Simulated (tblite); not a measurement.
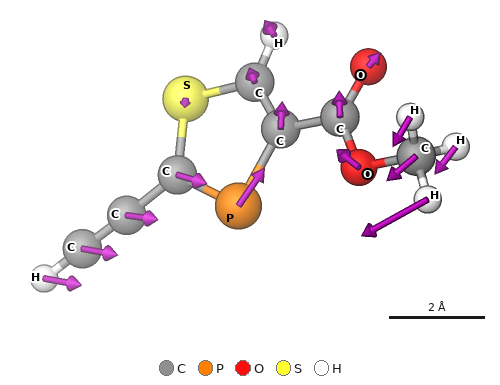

This is a relaxation of C₇H₅O₂PS. The starting structure is drawn; purple arrows show the displacements, magnified 5 times. The two geometries are superimposed by the best rigid fit.

A ball-and-stick model, seen at a tilt.

The calculation used tblite, GFN2-xTB geometry optimisation, gas phase. 

Q: Atoms of which element are displaced furthest, and by how much?

A: Hydrogen: up to 0.35 Å, against 0.20 Å for phosphorus.

Q: Describe the change and its energy.

A: An H atom moves most after the best rigid fit: 0.35 Å. By element the largest moves are H 0.35 Å, P 0.20 Å, C 0.19 Å, O 0.16 Å, S 0.04 Å. Among the contacts that change: C–P 1.853 → 1.728 Å, C–P 1.858 → 1.775 Å, C–C 1.393 → 1.363 Å, C–O 1.369 → 1.344 Å. Bond angles that change, for instance: C–C–P 118.4° → 124.3°, C–C–S 122.8° → 117.7°, C–C–O 113.3° → 108.9°. Over 53 geometry steps the energy falls by 9.84 kcal/mol.
